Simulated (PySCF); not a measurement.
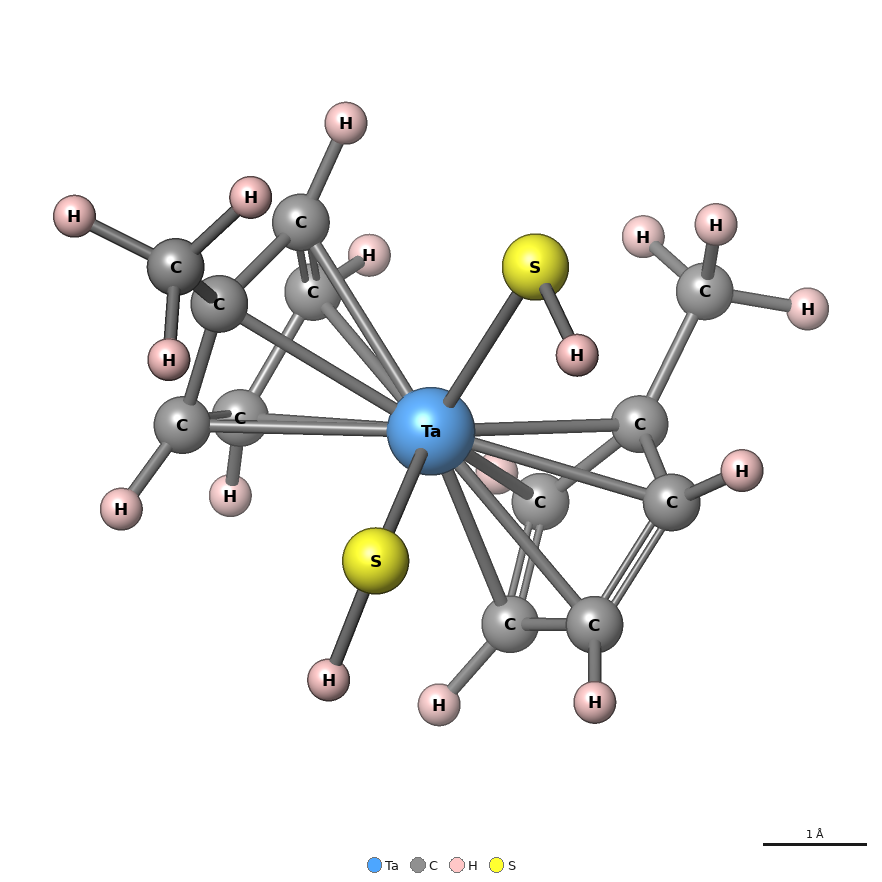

Depth is shown by fading: the farther an atom, the more it takes the colour of the background. The species is neutral and a spin doublet. The geometry was computed by an optimisation with PBE0-D3(BJ)/def2-SVP. No frequency run is at hand to confirm it as a minimum. Other spin states may lie lower. Masses are those of the most abundant isotopes; constants are for the rigid equilibrium geometry.

Question: What kind of rotor is it, and what are its rotational constants in GHz?

Answer: An asymmetric top (C1): A = 0.616, B = 0.449, C = 0.422 GHz. Ray's parameter κ is −0.72, nearer the prolate limit.

The PBE0-D3(BJ)/def2-SVP geometry optimisation behind this (31 atoms in its input) took 62 min of wall time on one thread of Arm Neoverse V2, with a peak memory of 2.5 GiB. The host was shared with other jobs.
